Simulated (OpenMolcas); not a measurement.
## Single-point calculation, with input and output: C₈H₁₀O (part 1 of 3)

System: C₈H₁₀O (3-ethylphenol).
Method: CASSCF/ANO-RCC-VDZ, DKH2 (OpenMolcas 26.06).

The geometry comes from this level: GFN2-xTB.

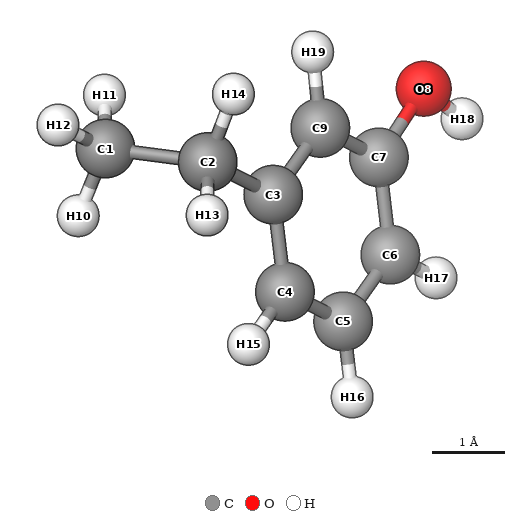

Figure 1. The structure (ball-and-stick view, seen at a tilt; atoms are numbered from 1 in the order of the input). Bond lengths as drawn: C–C 1.38 to 1.53 Å, C–H 1.08 to 1.09 Å, C–O 1.36 Å and H–O 0.96 Å.

## Key numbers

```csv
quantity,value
outcome,converged
total energy,−383.774935 hartree
CASSCF energy,−383.774935 hartree
basis functions,101
hardware,"1 thread of Arm Neoverse V2, 24 GiB of memory available, shared host"
wall time,22 s
peak memory,0.41 GiB
```

## Input file
```
&GATEWAY
 Coord
 19
 bohr
 C      4.02751660    -1.12208158    -2.88415670
 C      3.59306856     0.56283603    -0.57517594
 C      0.84389500     0.58895204     0.13229973
 C     -0.79487550     2.34745559    -0.92946179
 C     -3.33591463     2.31636959    -0.32862337
 C     -4.28219499     0.53401771     1.33359862
 C     -2.66203829    -1.23446359     2.39936636
 O     -3.49495398    -3.03032702     4.04733982
 C     -0.10692070    -1.19840762     1.79100683
 H      2.94016819    -0.43355986    -4.48670115
 H      3.43457723    -3.04833611    -2.48162614
 H      6.01753049    -1.13978831    -3.39804883
 H      4.22236626     2.48064348    -1.00469179
 H      4.71352498    -0.14734195     1.00378472
 H     -0.07054348     3.74738360    -2.22524700
 H     -4.59902647     3.69110755    -1.15386677
 H     -6.27171755     0.51355197     1.80739076
 H     -5.28836077    -2.83755606     4.30702599
 H      1.11393686    -2.59045547     2.64578665
 Basis = ANO-RCC-MB
 Group = NoSym

&SEWARD

&RASSCF
 FileOrb = $CurrDir/step1.ScfOrb
 Spin = 1
 Nactel = 4 0 0
 Inactive = 31
 Ras2 = 4
 OrbListing = Nothing
>>> COPY $Project.RunFile RUNFIL1
>>> COPY $Project.RasOrb INPORB

&GATEWAY
 Coord
 19
 bohr
 C      4.02751660    -1.12208158    -2.88415670
 C      3.59306856     0.56283603    -0.57517594
 C      0.84389500     0.58895204     0.13229973
 C     -0.79487550     2.34745559    -0.92946179
 C     -3.33591463     2.31636959    -0.32862337
 C     -4.28219499     0.53401771     1.33359862
 C     -2.66203829    -1.23446359     2.39936636
 O     -3.49495398    -3.03032702     4.04733982
 C     -0.10692070    -1.19840762     1.79100683
 H      2.94016819    -0.43355986    -4.48670115
 H      3.43457723    -3.04833611    -2.48162614
 H      6.01753049    -1.13978831    -3.39804883
 H      4.22236626     2.48064348    -1.00469179
 H      4.71352498    -0.14734195     1.00378472
 H     -0.07054348     3.74738360    -2.22524700
 H     -4.59902647     3.69110755    -1.15386677
 H     -6.27171755     0.51355197     1.80739076
 H     -5.28836077    -2.83755606     4.30702599
 H      1.11393686    -2.59045547     2.64578665
 Basis = ANO-RCC-VDZ
 Group = NoSym
 RICD

&SEWARD
>>> COPY $Project.RunFile RUNFIL2

&EXPBAS

&RASSCF
 FileOrb = $Project.ExpOrb
 Spin = 1
 Nactel = 4 0 0
 Inactive = 31
 Ras2 = 4
 OrbListing = Nothing
 OrbAppear = Compact
```

Command:
```bash
export MOLCAS_MEM=1860
pymolcas step2.input > step2.log
```

## Log
```
--- Start Module: gateway ---

                                              &GATEWAY

                       available to each process: 1.9 GB of memory, 1 thread

++    Symmetry information:
      ---------------------

                    Character Table for C1

                             E
                    a        1  x, y, xy, Rz, z, xz, Ry, yz, Rx, I
--

++    Basis set information:
      ----------------------

      Basis set label: C.ANO-RCC...2S1P.

      Electronic valence basis set:
      ------------------
      Associated Effective Charge   6.000000 au
      Associated Actual Charge      6.000000 au
      Nuclear Model: Point charge

      Shell  nPrim  nBasis  Cartesian Spherical Contaminant
         s      14       2        X
         p       9       1        X

      Basis set label: O.ANO-RCC...2S1P.

      Electronic valence basis set:
      ------------------
      Associated Effective Charge   8.000000 au
      Associated Actual Charge      8.000000 au
      Nuclear Model: Point charge

      Shell  nPrim  nBasis  Cartesian Spherical Contaminant
         s      14       2        X
         p       9       1        X

      Basis set label: C.ANO-RCC...2S1P.

      Electronic valence basis set:
      ------------------
      Associated Effective Charge   6.000000 au
      Associated Actual Charge      6.000000 au
      Nuclear Model: Point charge

      Shell  nPrim  nBasis  Cartesian Spherical Contaminant
         s      14       2        X
         p       9       1        X

      Basis set label: H.ANO-RCC...1S.

      Electronic valence basis set:
      ------------------
      Associated Effective Charge   1.000000 au
      Associated Actual Charge      1.000000 au
      Nuclear Model: Point charge

      Shell  nPrim  nBasis  Cartesian Spherical Contaminant
         s       8       1        X
--

++    Molecular structure info:
      -------------------------

                    ************************************************
                    **** Cartesian Coordinates / bohr, angstrom ****
                    ************************************************

     Center  Label                x              y              z                     x              y              z
        1      C1               4.027517      -1.122082      -2.884157              2.131270      -0.593780      -1.526230
        2      C2               3.593069       0.562836      -0.575176              1.901370       0.297840      -0.304370
        3      C3               0.843895       0.588952       0.132300              0.446570       0.311660       0.070010
        4      C4              -0.794875       2.347456      -0.929462             -0.420630       1.242220      -0.491850
        5      C5              -3.335915       2.316370      -0.328623             -1.765290       1.225770      -0.173900
        6      C6              -4.282195       0.534018       1.333599             -2.266040       0.282590       0.705710
        7      C7              -2.662038      -1.234464       2.399366             -1.408690      -0.653250       1.269690
        8      O8              -3.494954      -3.030327       4.047340             -1.849450      -1.603580       2.141760
        9      C9              -0.106921      -1.198408       1.791007             -0.056580      -0.634170       0.947760
       10      H10              2.940168      -0.433560      -4.486701              1.555870      -0.229430      -2.374260
       11      H11              3.434577      -3.048336      -2.481626              1.817500      -1.613110      -1.313220
       12      H12              6.017530      -1.139788      -3.398049              3.184340      -0.603150      -1.798170
       13      H13              4.222366       2.480643      -1.004692              2.234380       1.312700      -0.531660
       14      H14              4.713525      -0.147342       1.003785              2.494290      -0.077970       0.531180
       15      H15             -0.070543       3.747384      -2.225247             -0.037330       1.983030      -1.177550
       16      H16             -4.599026       3.691108      -1.153867             -2.433700       1.953250      -0.610600
       17      H17             -6.271718       0.513552       1.807391             -3.318850       0.271760       0.956430
       18      H18             -5.288361      -2.837556       4.307026             -2.798480      -1.501570       2.279180
       19      H19              1.113937      -2.590455       2.645787              0.589470      -1.370810       1.400090

                    *************************************************
                    **** InterNuclear Distances / bohr, angstrom ****
                    *************************************************

     Atom centers         bohr        angstrom
   18 H18       8 O8      1.822335        0.964338
   19 H19       9 C9      2.039348        1.079176
   15 H15       4 C4      2.040469        1.079770
   16 H16       5 C5      2.041172        1.080142
   17 H17       6 C6      2.045262        1.082306
   11 H11       1 C1      2.055253        1.087593
   10 H10       1 C1      2.055368        1.087654
   12 H12       1 C1
   14 H14       2 C2      2.062254        1.091298
   13 H13       2 C2      2.063610        1.092015
    8 O8        7 C7      2.575789        1.363049
    5 C5        4 C4      2.611293        1.381837
    6 C6        5 C5      2.614423        1.383493
    9 C9        3 C3      2.617253        1.384991
    7 C7        6 C6      2.624556        1.388855
    9 C9        7 C7      2.626790        1.390038
    4 C4        3 C3      2.627783        1.390563
    3 C3        2 C2      2.838866        1.502263
    2 C2        1 C1      2.891208        1.529961
   11 H11      10 H10     3.331940        1.763186
   12 H12      10 H10     3.339765        1.767328
   12 H12      11 H11
   14 H14      13 H13     3.343878        1.769504
   18 H18       7 C7      3.620309        1.915785
   19 H19       7 C7      4.019630        2.127097
   16 H16       6 C6      4.031759        2.133515
   14 H14       3 C3      4.034309        2.134865
   13 H13       3 C3      4.035507        2.135498
   15 H15       5 C5      4.038271        2.136961
   16 H16       4 C4      4.040708        2.138251
   15 H15       3 C3      4.045975        2.141038
   17 H17       5 C5      4.053597        2.145071
   17 H17       7 C7      4.054106        2.145341
   19 H19       3 C3      4.061917        2.149474
   14 H14       1 C1      4.066548        2.151925
   13 H13       1 C1      4.068167        2.152781
   11 H11       2 C2      4.086592        2.162531
   10 H10       2 C2      4.088901        2.163753
   12 H12       2 C2      4.092134        2.165464
   18 H18      17 H17     4.294775        2.272697
    9 C9        8 O8      4.463825        2.362155
    9 C9        4 C4      4.521878        2.392875
    7 C7        5 C5      4.528184        2.396212
    6 C6        4 C4      4.535570        2.400120
    9 C9        6 C6      4.543505        2.404319
    5 C5        3 C3      4.546123        2.405704
    8 O8        6 C6      4.548483        2.406953
    7 C7        3 C3      4.555876        2.410866
   18 H18       6 C6      4.606642        2.437730
   15 H15      13 H13     4.639338        2.455032
   19 H19      14 H14     4.649947        2.460646
   16 H16      15 H15     4.653835        2.462703
   17 H17      16 H16     4.654439        2.463023
   13 H13      12 H12     4.696626        2.485348
   14 H14      12 H12     4.696969        2.485529
    3 C3        1 C1      4.707663        2.491188
   14 H14      11 H11     4.711641        2.493293
   13 H13      10 H10     4.718157        2.496741
    9 C9        2 C2      4.731883        2.504005
    4 C4        2 C2      4.750204        2.513700
   19 H19       8 O8      4.837325        2.559802
   14 H14       9 C9      4.996114        2.643830
   13 H13       4 C4      5.019573        2.656244
   17 H17       8 O8      5.028605        2.661023
   15 H15       2 C2      5.127000        2.713092
   19 H19       2 C2      5.144312        2.722252
   11 H11       3 C3      5.174370        2.738159
   10 H10       3 C3      5.174462        2.738208
    9 C9        5 C5      5.222346        2.763546
    7 C7        4 C4      5.234266        2.769854
    6 C6        3 C3      5.265257        2.786254
   15 H15      10 H10     5.626620        2.977479
   19 H19      11 H11     5.646715        2.988113
--

            Nuclear Potential Energy            422.92863008 au

--- Stop Module: gateway /rc=_RC_ALL_IS_WELL_ ---

--- Start Module: seward ---

                                              &SEWARD

                       available to each process: 1.9 GB of memory, 1 thread

               SEWARD will generate:
                  Multipole Moment integrals up to order  2
                  Kinetic Energy integrals
                  Nuclear Attraction integrals (point charge)
                  One-Electron Hamiltonian integrals
                  Velocity integrals
                  Relativistic Douglas-Kroll-Hess integrals:
                    - Parametrization         : EXP
                    - DKH order of Hamiltonian: 2
                    - DKH order of Properties : 0
                         - multipole moment operators
                         - electric potential operators
                         - contact operators
                  Orbital angular momentum around ( -0.6738  -0.1204   0.5814 )
                  Velocity quadrupole around ( -0.6738  -0.1204   0.5814 )
                  Atomic mean-field integrals
                  Two-Electron Repulsion integrals

                   Integrals are discarded if absolute value <: 1.00E-14
                   Integral cutoff threshold is set to       <: 1.00E-16

            Nuclear Potential Energy            422.92863008 au

      Basis set specifications :
      Symmetry species         a
      Basis functions           55

--- Stop Module: seward /rc=_RC_ALL_IS_WELL_ ---
--- Module seward spent 12 seconds ---

--- Start Module: rasscf ---

                                              &RASSCF

                       available to each process: 1.9 GB of memory, 1 thread

      Header of the ONEINT file:
      --------------------------

      OrdInt status: non-squared

      Cartesian coordinates in angstrom:
      -----------------------------------------------------
      No.  Label        X            Y            Z
      -----------------------------------------------------
       1   C1         2.13127000  -0.59378000  -1.52623000
       2   C2         1.90137000   0.29784000  -0.30437000
       3   C3         0.44657000   0.31166000   0.07001000
       4   C4        -0.42063000   1.24222000  -0.49185000
       5   C5        -1.76529000   1.22577000  -0.17390000
       6   C6        -2.26604000   0.28259000   0.70571000
       7   C7        -1.40869000  -0.65325000   1.26969000
       8   O8        -1.84945000  -1.60358000   2.14176000
       9   C9        -0.05658000  -0.63417000   0.94776000
      10   H10        1.55587000  -0.22943000  -2.37426000
      11   H11        1.81750000  -1.61311000  -1.31322000
      12   H12        3.18434000  -0.60315000  -1.79817000
      13   H13        2.23438000   1.31270000  -0.53166000
      14   H14        2.49429000  -0.07797000   0.53118000
      15   H15       -0.03733000   1.98303000  -1.17755000
      16   H16       -2.43370000   1.95325000  -0.61060000
      17   H17       -3.31885000   0.27176000   0.95643000
      18   H18       -2.79848000  -1.50157000   2.27918000
      19   H19        0.58947000  -1.37081000   1.40009000
      -----------------------------------------------------
      Nuclear repulsion energy =  422.92863008

++    Wave function specifications:
      -----------------------------

      Number of closed shell electrons          62
      Number of electrons in active shells       4
      Max number of holes in RAS1 space          0
      Max nr of electrons in RAS3 space          0
      Number of inactive orbitals               31
      Number of active orbitals                  4
      Number of secondary orbitals              20
      Spin quantum number                      0.0
      State symmetry                             1
--

++    Orbital specifications:
      -----------------------

      Symmetry species                           1
                                                 a
      Frozen orbitals                            0
      Inactive orbitals                         31
      Active orbitals                            4
      RAS1 orbitals                              0
      RAS2 orbitals                              4
      RAS3 orbitals                              0
      Secondary orbitals                        20
      Deleted orbitals                           0
      Number of basis functions                 55
--

++    CI expansion specifications:
      ----------------------------

      Number of CSFs                            20
      Number of spin combinations               21
      Number of determinants                    36
      Number of root(s) required                 1
      Root chosen for geometry opt.              1
      CI root used                               1

      highest root included in the CI            1
      max. size of the explicit Hamiltonian     20
--

++    Optimization specifications:
      ----------------------------

      RASSCF algorithm: Conventional
      Maximum number of macro iterations       200
      Maximum number of SX iterations          100
      Threshold for RASSCF energy            1.000E-08
      Threshold for max MO rotation          1.000E-01
      Threshold for max BLB element          1.000E-04
      Level shift parameter                  5.000E-01
      Make Quasi-Newton update
--

      The MO-coefficients are taken from the file:
      step1.ScfOrb
      Title: SCF orbitals

      Total molecular charge    0.00
```
